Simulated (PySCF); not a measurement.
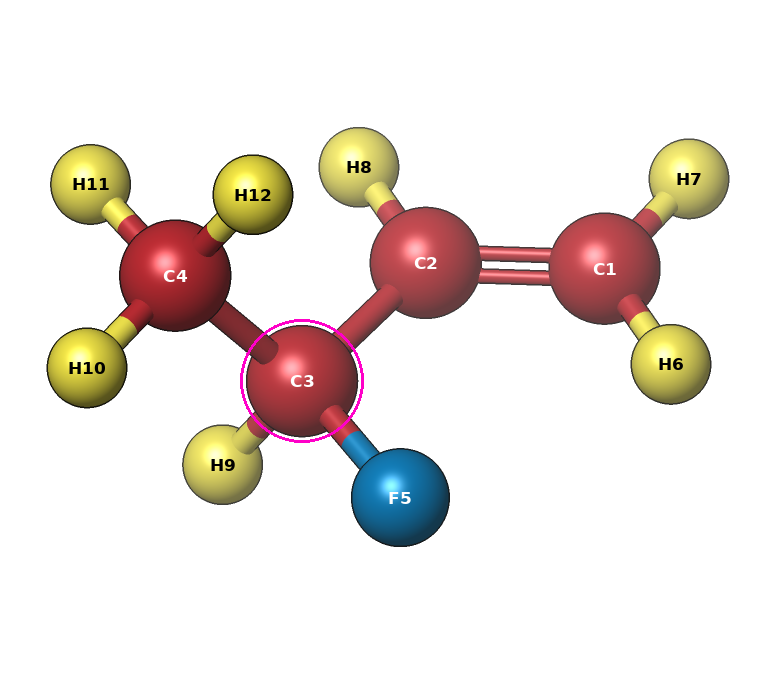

Distant atoms are faded towards the background colour. Circles mark the stereogenic atoms. The geometry was computed by an optimisation with PBE0-D3(BJ)/def2-SVP. No frequency run is at hand to confirm it as a minimum.

**Give the R/S and E/Z labels.**

C3: S (priorities F5 > C2 > C4 > H9).

The PBE0-D3(BJ)/def2-SVP geometry optimisation behind this (12 atoms in its input) needed 33 s on one thread (processor not recorded).
